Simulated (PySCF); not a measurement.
# C₂H₃Ga: core binding energies at several levels of theory

How much do the core binding energies of C₂H₃Ga (`C#[C][GaH2]`) depend on the level of theory, and what does each level cost?

The runs use PySCF 2.14.0, with density-fitted response routines of our own; the level of theory stands in each step. All values are computed, except where a source is named. Atoms count from 0, in the outputs and in this text.

### Step 1. The molecule as given

6 atoms, charge 0, multiplicity 1; geometry from: GFN2-xTB. The atoms were then displaced at random by about 0.01 Å, so the start is not that level's minimum.

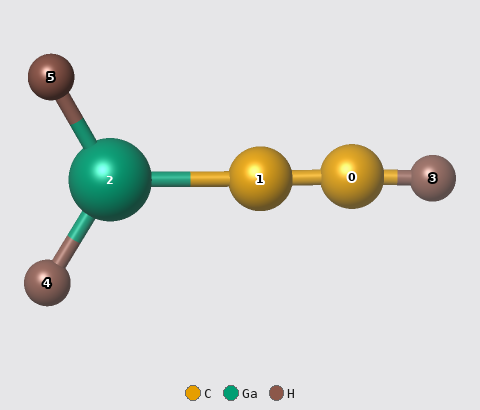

The starting geometry (carbon amber, gallium teal, hydrogen brown), atoms numbered.

### Step 2. Geometry optimisation at PBE0-D3(BJ)/def2-SVP

The job: settings as JSON, then the geometry in Å.

```
{"job": {"xc": "PBE0", "basis": "def2-SVP", "d3": "d3bj", "grid": 1, "shake": 0.01, "kind": "geom"}, "charge": 0, "multiplicity": 1}
C     -1.689120     0.178110     0.849660
C     -0.606800     0.068760     0.376450
Ga     1.169420    -0.142690    -0.383350
H     -2.644080     0.319190     1.249010
H      1.771250     0.958580    -1.323210
H      2.023490    -1.411970    -0.040220
```

The run is started by

```console
$ OMP_NUM_THREADS=1 python probes_run.py task.json out
```

One launch serves the whole session: the jobs run in the order shown.

What it wrote:

```text
step   0  E = -2002.12206374  max force = 0.077164
step   1  E = -2002.12521916  max force = 0.008989
step   2  E = -2002.12515553  max force = 0.005987
step   3  E = -2002.12556713  max force = 0.004230
step   4  E = -2002.12567378  max force = 0.002090
step   5  E = -2002.12575493  max force = 0.001356
step   6  E = -2002.12580128  max force = 0.000706
step   7  E = -2002.12581475  max force = 0.000343
optimisation converged
```

It took 11 s on 1 thread of Arm Neoverse V2, shared host; peak memory 0.32 GiB.

Along the way: (the energy doesn't fall at every step)

```
step  energy from step 0 (eV)  largest force component (eV/Å)
   0                   0.0000                          3.9679
   1                  -0.0859                          0.4622
   2                  -0.0841                          0.3079
   3                  -0.0953                          0.2175
   4                  -0.0982                          0.1075
   5                  -0.1004                          0.0697
   6                  -0.1017                          0.0363
   7                  -0.1021                          0.0176
```

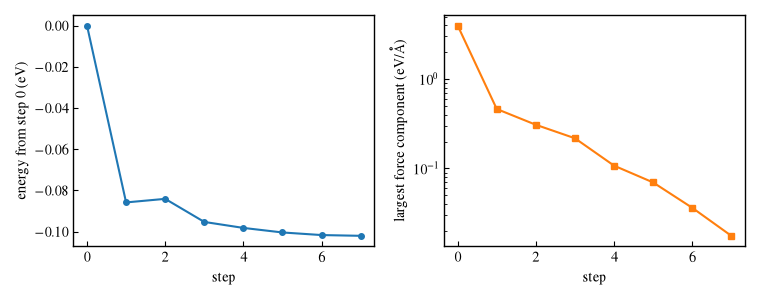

Energy and force, step by step.

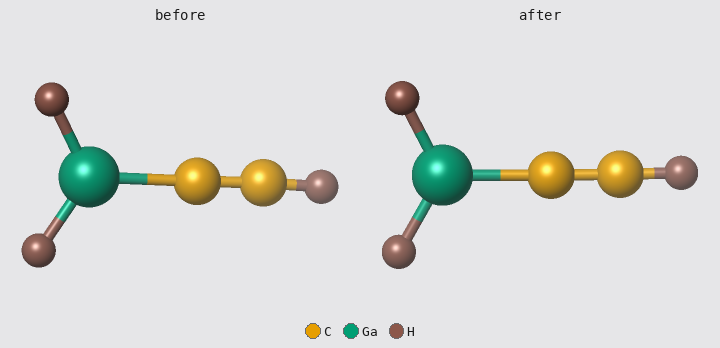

The geometry before (left) and after (right).

Close pairs (by a distance rule), those that changed most:

```
  bond  before (Å)  after (Å)  change (Å)
 C0–C1       1.186      1.221      +0.035
 C0–H3       1.045      1.076      +0.032
C1–Ga2       1.943      1.917      -0.027
Ga2–H4       1.568      1.563      -0.005
Ga2–H5       1.568      1.563      -0.005
```

The end geometry stands in the next job.

```
                         at the end point                value
  point group (found at 0.08 Å tolerance)                  C2v
rotational constants (GHz, main isotopes)  132.1, 3.628, 3.531
                        dipole moment (D)                 0.30
```

### Step 3. Core holes by ΔSCF: SCAN, X2C

The job: settings as JSON, then the geometry in Å.

```
{"job": {"kind": "xps"}, "charge": 0, "multiplicity": 1}
C     -1.579008     0.176957     1.039129
C     -0.524766     0.070971     0.432696
Ga     1.122216    -0.127927    -0.527501
H     -2.506164     0.263644     1.578956
H      1.547274     1.007382    -1.513432
H      1.964890    -1.420679    -0.281583
```

Level: delta-SCF UKS SCAN, pcX-2 on the ionised atom, pcseg-1 elsewhere, spin-free X2C.

What it wrote:

```text
ground state, core basis on atom 0 (C), 101 functions
  cycle   1  E = -2017.56637730  |g| = 4.50e-01
  cycle   2  E = -2017.49078883  |g| = 6.41e-01
  cycle   3  E = -2017.62020750  |g| = 6.25e-02
  cycle   4  E = -2017.62138185  |g| = 3.76e-02
  cycle   5  E = -2017.62157827  |g| = 2.62e-02
  cycle   6  E = -2017.62178007  |g| = 2.19e-03
  cycle   7  E = -2017.62178163  |g| = 5.30e-04
  cycle   8  E = -2017.62178031  |g| = 7.78e-05
  E(ground) = -2017.88037766 Eh
hole in C 1s of atom 0
  cycle   1  E = -2006.36833450  |g| = 1.50e+00
  cycle   2  E = -2004.84697218  |g| = 2.04e+00
  cycle   3  E = -2006.76566238  |g| = 5.53e-01
  cycle   4  E = -2006.87767199  |g| = 3.78e-01
  cycle   5  E = -2006.92149381  |g| = 2.00e-01
  cycle   6  E = -2006.94692540  |g| = 2.22e-02
  cycle   7  E = -2006.94757898  |g| = 1.06e-02
  cycle   8  E = -2006.94790597  |g| = 7.43e-03
  cycle   9  E = -2006.94808584  |g| = 4.03e-03
  cycle  10  E = -2006.94812510  |g| = 1.42e-03
  cycle  11  E = -2006.94812993  |g| = 4.51e-04
  E(ion) = -2007.20548644 Eh   <S^2> = 0.8613   hole on atom = 1.000   binding energy = 290.479 eV
ground state, core basis on atom 1 (C), 101 functions
  cycle   1  E = -2017.62276090  |g| = 6.52e-02
  cycle   2  E = -2017.62066739  |g| = 9.42e-02
  cycle   3  E = -2017.62233747  |g| = 5.06e-02
  cycle   4  E = -2017.62304207  |g| = 3.48e-03
  cycle   5  E = -2017.62304583  |g| = 4.06e-04
  E(ground) = -2017.88130754 Eh
hole in C 1s of atom 1
  cycle   1  E = -2006.38136779  |g| = 1.50e+00
  cycle   2  E = -2005.26873013  |g| = 2.00e+00
  cycle   3  E = -2006.64322744  |g| = 8.24e-01
  cycle   4  E = -2006.87521024  |g| = 3.77e-01
  cycle   5  E = -2006.95465458  |g| = 7.70e-02
  cycle   6  E = -2006.95924597  |g| = 1.71e-02
  cycle   7  E = -2006.95989186  |g| = 1.08e-02
  cycle   8  E = -2006.96029152  |g| = 7.13e-03
  cycle   9  E = -2006.96048029  |g| = 3.67e-03
  cycle  10  E = -2006.96050421  |g| = 1.41e-03
  cycle  11  E = -2006.96050714  |g| = 4.65e-04
  E(ion) = -2007.21760540 Eh   <S^2> = 0.8697   hole on atom = 1.000   binding energy = 290.174 eV
```

Wall time 3.9 s (1 thread of Arm Neoverse V2, shared host); peak memory 0.32 GiB.

Binding energies by hole, beside the orbital energy of the ground state; the difference holds orbital relaxation and, for a density functional, its self-interaction error:

```
     hole  stands for             environment          ΔSCF (eV)  −ε (eV)   ⟨S²⟩
C1s on C0          C0  terminal alkyne carbon  290.48 (doubtful)    273.8  0.861
C1s on C1          C1           alkyne carbon  290.17 (doubtful)    273.5  0.870
```

Doubtful: the ion did not converge, its hole moved, or its ⟨S²⟩ is well above 0.75.

### Step 4. Core-electron binding energies: B3LYP, X2C

The job, as its differences from that of step 3:

```diff
@@ -1,2 +1,2 @@
-{"job": {"kind": "xps"}, "charge": 0, "multiplicity": 1}
+{"job": {"kind": "xps", "xc": "B3LYP"}, "charge": 0, "multiplicity": 1}
 C     -1.579008     0.176957     1.039129
```

Method: delta-SCF UKS B3LYP, pcX-2 on the ionised atom, pcseg-1 elsewhere, spin-free X2C.

What it wrote:

```text
ground state, core basis on atom 0 (C), 101 functions
  cycle   1  E = -2017.75814689  |g| = 3.94e-01
  cycle   2  E = -2017.73078303  |g| = 4.82e-01
  cycle   3  E = -2017.80053062  |g| = 4.88e-02
  cycle   4  E = -2017.80096344  |g| = 3.65e-02
  cycle   5  E = -2017.80127702  |g| = 1.22e-02
  cycle   6  E = -2017.80131679  |g| = 1.02e-03
  cycle   7  E = -2017.80132046  |g| = 1.15e-04
  E(ground) = -2017.80466290 Eh
hole in C 1s of atom 0
  cycle   1  E = -2006.55109844  |g| = 1.51e+00
  cycle   2  E = -2005.46740960  |g| = 1.97e+00
  cycle   3  E = -2006.99449198  |g| = 5.03e-01
  cycle   4  E = -2007.05971634  |g| = 3.48e-01
  cycle   5  E = -2007.11578015  |g| = 7.57e-02
  cycle   6  E = -2007.11983869  |g| = 6.49e-03
  cycle   7  E = -2007.11994999  |g| = 3.86e-03
  cycle   8  E = -2007.12000928  |g| = 2.21e-03
  cycle   9  E = -2007.12002716  |g| = 4.95e-04
  E(ion) = -2007.12338862 Eh   <S^2> = 0.7863   hole on atom = 1.000   binding energy = 290.652 eV
ground state, core basis on atom 1 (C), 101 functions
  cycle   1  E = -2017.80190919  |g| = 4.59e-02
  cycle   2  E = -2017.80140125  |g| = 4.94e-02
  cycle   3  E = -2017.80174266  |g| = 3.32e-02
  cycle   4  E = -2017.80202421  |g| = 4.25e-03
  cycle   5  E = -2017.80202911  |g| = 2.56e-04
  E(ground) = -2017.80545271 Eh
hole in C 1s of atom 1
  cycle   1  E = -2006.56508527  |g| = 1.51e+00
  cycle   2  E = -2005.58960994  |g| = 1.99e+00
  cycle   3  E = -2006.88395918  |g| = 7.45e-01
  cycle   4  E = -2007.09052215  |g| = 2.78e-01
  cycle   5  E = -2007.13219049  |g| = 3.39e-02
  cycle   6  E = -2007.13298790  |g| = 8.08e-03
  cycle   7  E = -2007.13310351  |g| = 3.93e-03
  cycle   8  E = -2007.13317870  |g| = 1.56e-03
  cycle   9  E = -2007.13318936  |g| = 5.55e-04
  cycle  10  E = -2007.13318919  |g| = 6.46e-05
  E(ion) = -2007.13655365 Eh   <S^2> = 0.7886   hole on atom = 1.000   binding energy = 290.316 eV
```

It took 4.7 s on 1 thread of Arm Neoverse V2, shared host; peak memory 0.39 GiB.

Binding energies by hole, beside the orbital energy of the ground state; the difference holds orbital relaxation and, for a density functional, its self-interaction error:

```
     hole  stands for             environment  ΔSCF (eV)  −ε (eV)   ⟨S²⟩
C1s on C0          C0  terminal alkyne carbon     290.65    277.2  0.786
C1s on C1          C1           alkyne carbon     290.32    276.9  0.789
```

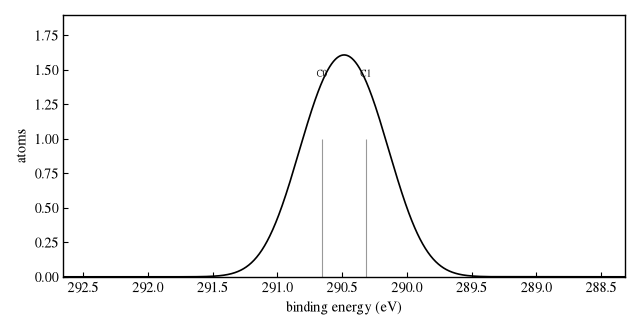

The C1s photoelectron lines, weighted by the number of atoms. Lines are broadened to a width of 0.60 eV (Gaussian).

### Step 5. Core holes by ΔSCF: PBE0, X2C

The job, as its differences from that of step 4:

```diff
@@ -1,2 +1,2 @@
-{"job": {"kind": "xps", "xc": "B3LYP"}, "charge": 0, "multiplicity": 1}
+{"job": {"kind": "xps", "xc": "PBE0"}, "charge": 0, "multiplicity": 1}
 C     -1.579008     0.176957     1.039129
```

Method: delta-SCF UKS PBE0, pcX-2 on the ionised atom, pcseg-1 elsewhere, spin-free X2C.

What it wrote:

```text
ground state, core basis on atom 0 (C), 101 functions
  cycle   1  E = -2017.34468724  |g| = 3.63e-01
  cycle   2  E = -2017.33563748  |g| = 3.90e-01
  cycle   3  E = -2017.38020919  |g| = 5.24e-02
  cycle   4  E = -2017.38045483  |g| = 4.55e-02
  cycle   5  E = -2017.38098874  |g| = 6.25e-03
  cycle   6  E = -2017.38099776  |g| = 7.16e-04
  cycle   7  E = -2017.38099797  |g| = 1.14e-04
  E(ground) = -2017.38422417 Eh
hole in C 1s of atom 0
  cycle   1  E = -2006.15086944  |g| = 1.51e+00
  cycle   2  E = -2005.30867108  |g| = 1.83e+00
  cycle   3  E = -2006.59337854  |g| = 5.19e-01
  cycle   4  E = -2006.67246411  |g| = 3.05e-01
  cycle   5  E = -2006.71778011  |g| = 5.59e-02
  cycle   6  E = -2006.72003918  |g| = 7.80e-03
  cycle   7  E = -2006.72023536  |g| = 5.18e-03
  cycle   8  E = -2006.72035777  |g| = 2.89e-03
  cycle   9  E = -2006.72039703  |g| = 6.32e-04
  cycle  10  E = -2006.72039854  |g| = 1.63e-04
  E(ion) = -2006.72363619 Eh   <S^2> = 0.8069   hole on atom = 1.000   binding energy = 290.089 eV
ground state, core basis on atom 1 (C), 101 functions
  cycle   1  E = -2017.38228916  |g| = 6.20e-02
  cycle   2  E = -2017.38172537  |g| = 5.23e-02
  cycle   3  E = -2017.38188036  |g| = 4.63e-02
  cycle   4  E = -2017.38243336  |g| = 1.21e-03
  cycle   5  E = -2017.38243316  |g| = 1.65e-04
  E(ground) = -2017.38571890 Eh
hole in C 1s of atom 1
  cycle   1  E = -2006.16368384  |g| = 1.51e+00
  cycle   2  E = -2005.36145581  |g| = 1.87e+00
  cycle   3  E = -2006.50864353  |g| = 7.06e-01
  cycle   4  E = -2006.70129143  |g| = 2.40e-01
  cycle   5  E = -2006.73212931  |g| = 2.69e-02
  cycle   6  E = -2006.73273617  |g| = 8.41e-03
  cycle   7  E = -2006.73292456  |g| = 5.26e-03
  cycle   8  E = -2006.73309030  |g| = 1.94e-03
  cycle   9  E = -2006.73310510  |g| = 7.34e-04
  cycle  10  E = -2006.73310559  |g| = 6.83e-05
  E(ion) = -2006.73633977 Eh   <S^2> = 0.8108   hole on atom = 1.000   binding energy = 289.784 eV
```

Wall time 4.7 s (1 thread of Arm Neoverse V2, shared host); peak memory 0.39 GiB.

The holes in one table. −ε is the ground-state orbital energy:

```
     hole  stands for             environment  ΔSCF (eV)  −ε (eV)   ⟨S²⟩
C1s on C0          C0  terminal alkyne carbon     290.09    278.6  0.807
C1s on C1          C1           alkyne carbon     289.78    278.3  0.811
```

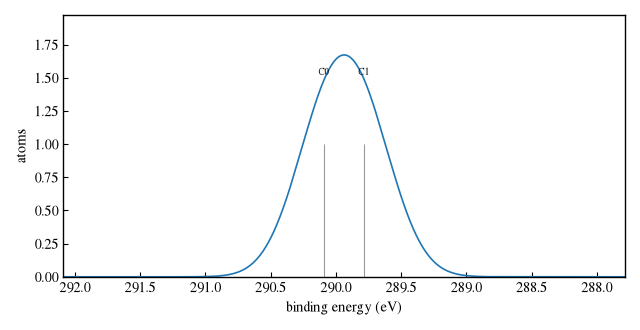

The C1s photoelectron lines, weighted by the number of atoms. Lines are broadened to a width of 0.60 eV (Gaussian).

### Step 6. Core-electron binding energies: PBE, X2C

The job, as its differences from that of step 5:

```diff
@@ -1,2 +1,2 @@
-{"job": {"kind": "xps", "xc": "PBE0"}, "charge": 0, "multiplicity": 1}
+{"job": {"kind": "xps", "xc": "PBE"}, "charge": 0, "multiplicity": 1}
 C     -1.579008     0.176957     1.039129
```

With the program's defaults for keys left out, this is: delta-SCF UKS PBE, pcX-2 on the ionised atom, pcseg-1 elsewhere, spin-free X2C.

What it wrote:

```text
ground state, core basis on atom 0 (C), 101 functions
  cycle   1  E = -2017.28351974  |g| = 4.81e-01
  cycle   2  E = -2017.10476663  |g| = 8.59e-01
  cycle   3  E = -2017.34104497  |g| = 1.31e-01
  cycle   4  E = -2017.34044769  |g| = 1.69e-01
  cycle   5  E = -2017.34771908  |g| = 2.14e-02
  cycle   6  E = -2017.34787073  |g| = 6.10e-03
  cycle   7  E = -2017.34788366  |g| = 6.25e-04
  cycle   8  E = -2017.34788097  |g| = 1.05e-04
  E(ground) = -2017.35220310 Eh
hole in C 1s of atom 0
  cycle   1  E = -2006.13124009  |g| = 1.52e+00
  cycle   2  E = -2004.10742008  |g| = 2.26e+00
  cycle   3  E = -2006.50758111  |g| = 5.52e-01
  cycle   4  E = -2006.64103228  |g| = 3.46e-01
  cycle   5  E = -2006.66743022  |g| = 2.52e-01
  cycle   6  E = -2006.70140010  |g| = 1.92e-02
  cycle   7  E = -2006.70158421  |g| = 4.39e-03
  cycle   8  E = -2006.70159999  |g| = 1.48e-03
  cycle   9  E = -2006.70160534  |g| = 7.57e-04
  cycle  10  E = -2006.70160666  |g| = 2.58e-04
  E(ion) = -2006.70594821 Eh   <S^2> = 0.7833   hole on atom = 1.000   binding energy = 289.699 eV
ground state, core basis on atom 1 (C), 101 functions
  cycle   1  E = -2017.34855945  |g| = 7.76e-02
  cycle   2  E = -2017.34628897  |g| = 9.73e-02
  cycle   3  E = -2017.34680177  |g| = 8.63e-02
  cycle   4  E = -2017.34875835  |g| = 9.09e-03
  cycle   5  E = -2017.34878684  |g| = 5.02e-04
  cycle   6  E = -2017.34878530  |g| = 1.75e-04
  E(ground) = -2017.35318931 Eh
hole in C 1s of atom 1
  cycle   1  E = -2006.14208482  |g| = 1.52e+00
  cycle   2  E = -2004.52434464  |g| = 2.26e+00
  cycle   3  E = -2006.50407427  |g| = 6.67e-01
  cycle   4  E = -2006.56175639  |g| = 5.24e-01
  cycle   5  E = -2006.69364874  |g| = 1.62e-01
  cycle   6  E = -2006.71195363  |g| = 2.69e-02
  cycle   7  E = -2006.71238574  |g| = 5.81e-03
  cycle   8  E = -2006.71242527  |g| = 2.10e-03
  cycle   9  E = -2006.71243211  |g| = 9.99e-04
  cycle  10  E = -2006.71243503  |g| = 1.74e-04
  E(ion) = -2006.71677076 Eh   <S^2> = 0.7851   hole on atom = 1.000   binding energy = 289.432 eV
```

It took 2.6 s on 1 thread of Arm Neoverse V2, shared host; peak memory 0.39 GiB.

The holes in one table. −ε is the ground-state orbital energy:

```
     hole  stands for             environment  ΔSCF (eV)  −ε (eV)   ⟨S²⟩
C1s on C0          C0  terminal alkyne carbon     289.70    269.3  0.783
C1s on C1          C1           alkyne carbon     289.43    269.1  0.785
```

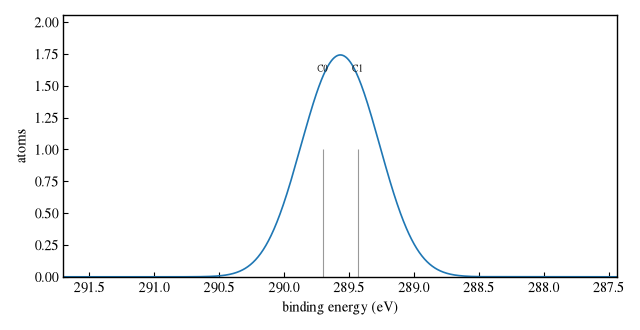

The C1s photoelectron lines, weighted by the number of atoms. Lines are broadened to a width of 0.60 eV (Gaussian).

### Step 7. Core-electron binding energies: HF, X2C

The job, as its differences from that of step 6:

```diff
@@ -1,2 +1,2 @@
-{"job": {"kind": "xps", "xc": "PBE"}, "charge": 0, "multiplicity": 1}
+{"job": {"kind": "xps", "xc": "HF"}, "charge": 0, "multiplicity": 1}
 C     -1.579008     0.176957     1.039129
```

With the program's defaults for keys left out, this is: delta-SCF UKS HF, pcX-2 on the ionised atom, pcseg-1 elsewhere, spin-free X2C.

What it wrote:

```text
ground state, core basis on atom 0 (C), 101 functions
  cycle   1  E = -2015.53402725  |g| = 2.84e-01
  cycle   2  E = -2015.56655509  |g| = 8.18e-02
  cycle   3  E = -2015.56911386  |g| = 4.18e-02
  cycle   4  E = -2015.56960621  |g| = 1.20e-02
  cycle   5  E = -2015.56964810  |g| = 2.34e-03
  cycle   6  E = -2015.56965185  |g| = 1.09e-03
  cycle   7  E = -2015.56965346  |g| = 5.88e-04
  cycle   8  E = -2015.56965422  |g| = 1.98e-04
  E(ground) = -2015.56965422 Eh
hole in C 1s of atom 0
  cycle   1  E = -2004.32451938  |g| = 1.48e+00
  cycle   2  E = -2004.55949623  |g| = 9.73e-01
  cycle   3  E = -2004.87374893  |g| = 2.12e-01
  cycle   4  E = -2004.89352580  |g| = 5.36e-02
  cycle   5  E = -2004.89592779  |g| = 2.78e-02
  cycle   6  E = -2004.89852128  |g| = 2.54e-02
  cycle   7  E = -2004.90332768  |g| = 2.20e-02
  cycle   8  E = -2004.90786127  |g| = 2.16e-02
  cycle   9  E = -2004.90840430  |g| = 1.01e-02
  cycle  10  E = -2004.90887677  |g| = 2.60e-03
  cycle  11  E = -2004.90890621  |g| = 4.73e-04
  cycle  12  E = -2004.90890679  |g| = 1.90e-04
  E(ion) = -2004.90890679 Eh   <S^2> = 1.2364   hole on atom = 1.000   binding energy = 290.094 eV
ground state, core basis on atom 1 (C), 101 functions
  cycle   1  E = -2015.57243361  |g| = 2.84e-02
  cycle   2  E = -2015.57252050  |g| = 8.69e-03
  cycle   3  E = -2015.57253284  |g| = 5.72e-03
  cycle   4  E = -2015.57254065  |g| = 2.91e-04
  E(ground) = -2015.57254065 Eh
hole in C 1s of atom 1
  cycle   1  E = -2004.34772294  |g| = 1.49e+00
  cycle   2  E = -2004.55304423  |g| = 1.00e+00
  cycle   3  E = -2004.89233052  |g| = 2.26e-01
  cycle   4  E = -2004.91432620  |g| = 4.99e-02
  cycle   5  E = -2004.91653565  |g| = 2.69e-02
  cycle   6  E = -2004.91891675  |g| = 2.51e-02
  cycle   7  E = -2004.92305919  |g| = 2.27e-02
  cycle   8  E = -2004.92864189  |g| = 2.65e-02
  cycle   9  E = -2004.92939550  |g| = 1.01e-02
  cycle  10  E = -2004.92999956  |g| = 1.73e-03
  cycle  11  E = -2004.93001191  |g| = 5.94e-04
  cycle  12  E = -2004.93001295  |g| = 2.22e-04
  E(ion) = -2004.93001295 Eh   <S^2> = 1.2594   hole on atom = 1.000   binding energy = 289.598 eV
```

Run time: 3 s. Hardware: 1 thread of Arm Neoverse V2, shared host; peak memory 0.39 GiB.

Binding energies by hole, beside the orbital energy of the ground state; the difference holds orbital relaxation and, for a density functional, its self-interaction error:

```
     hole  stands for             environment          ΔSCF (eV)  −ε (eV)   ⟨S²⟩
C1s on C0          C0  terminal alkyne carbon  290.09 (doubtful)    306.0  1.236
C1s on C1          C1           alkyne carbon  289.60 (doubtful)    305.4  1.259
```

Doubtful: the ion did not converge, its hole moved, or its ⟨S²⟩ is well above 0.75.

### Step 8. Core holes by ΔSCF: SCAN, X2C

The job, as its differences from that of step 7:

```diff
@@ -1,2 +1,2 @@
-{"job": {"kind": "xps", "xc": "HF"}, "charge": 0, "multiplicity": 1}
+{"job": {"kind": "xps", "basis": "pcX-1"}, "charge": 0, "multiplicity": 1}
 C     -1.579008     0.176957     1.039129
```

Level: delta-SCF UKS SCAN, pcX-1 on the ionised atom, pcseg-1 elsewhere, spin-free X2C.

What it wrote:

```text
ground state, core basis on atom 0 (C), 80 functions
  cycle   1  E = -2017.54959121  |g| = 4.29e-01
  cycle   2  E = -2017.49122137  |g| = 5.87e-01
  cycle   3  E = -2017.59899022  |g| = 6.54e-02
  cycle   4  E = -2017.59957289  |g| = 5.72e-02
  cycle   5  E = -2017.60039174  |g| = 1.76e-02
  cycle   6  E = -2017.60048914  |g| = 2.04e-03
  cycle   7  E = -2017.60049153  |g| = 3.92e-04
  E(ground) = -2017.85897789 Eh
hole in C 1s of atom 0
  cycle   1  E = -2006.35058808  |g| = 1.50e+00
  cycle   2  E = -2004.88714441  |g| = 2.00e+00
  cycle   3  E = -2006.73044678  |g| = 5.73e-01
  cycle   4  E = -2006.84757974  |g| = 3.90e-01
  cycle   5  E = -2006.89562562  |g| = 2.05e-01
  cycle   6  E = -2006.92325520  |g| = 1.93e-02
  cycle   7  E = -2006.92381405  |g| = 1.00e-02
  cycle   8  E = -2006.92414146  |g| = 6.65e-03
  cycle   9  E = -2006.92429163  |g| = 3.43e-03
  cycle  10  E = -2006.92432211  |g| = 1.07e-03
  cycle  11  E = -2006.92432253  |g| = 2.84e-04
  E(ion) = -2007.18173159 Eh   <S^2> = 0.8540   hole on atom = 1.000   binding energy = 290.543 eV
ground state, core basis on atom 1 (C), 80 functions
  cycle   1  E = -2017.59897514  |g| = 6.48e-02
  cycle   2  E = -2017.59104455  |g| = 1.83e-01
  cycle   3  E = -2017.59994980  |g| = 9.19e-03
  cycle   4  E = -2017.59997014  |g| = 4.22e-03
  cycle   5  E = -2017.59997862  |g| = 7.44e-04
  cycle   6  E = -2017.59997884  |g| = 1.35e-04
  E(ground) = -2017.85820126 Eh
hole in C 1s of atom 1
  cycle   1  E = -2006.36001209  |g| = 1.50e+00
  cycle   2  E = -2005.26999812  |g| = 1.98e+00
  cycle   3  E = -2006.59261045  |g| = 8.53e-01
  cycle   4  E = -2006.85930673  |g| = 3.50e-01
  cycle   5  E = -2006.92910914  |g| = 7.46e-02
  cycle   6  E = -2006.93364943  |g| = 1.60e-02
  cycle   7  E = -2006.93424449  |g| = 1.04e-02
  cycle   8  E = -2006.93464311  |g| = 6.84e-03
  cycle   9  E = -2006.93481517  |g| = 3.43e-03
  cycle  10  E = -2006.93483323  |g| = 1.12e-03
  cycle  11  E = -2006.93483533  |g| = 2.97e-04
  E(ion) = -2007.19211779 Eh   <S^2> = 0.8652   hole on atom = 1.000   binding energy = 290.239 eV
```

Wall time 3.1 s (1 thread of Arm Neoverse V2, shared host); peak memory 0.39 GiB.

Binding energies by hole, beside the orbital energy of the ground state; the difference holds orbital relaxation and, for a density functional, its self-interaction error:

```
     hole  stands for             environment          ΔSCF (eV)  −ε (eV)   ⟨S²⟩
C1s on C0          C0  terminal alkyne carbon  290.54 (doubtful)    273.7  0.854
C1s on C1          C1           alkyne carbon  290.24 (doubtful)    273.5  0.865
```

Doubtful: the ion did not converge, its hole moved, or its ⟨S²⟩ is well above 0.75.

(Continued in part 2 of 2.)
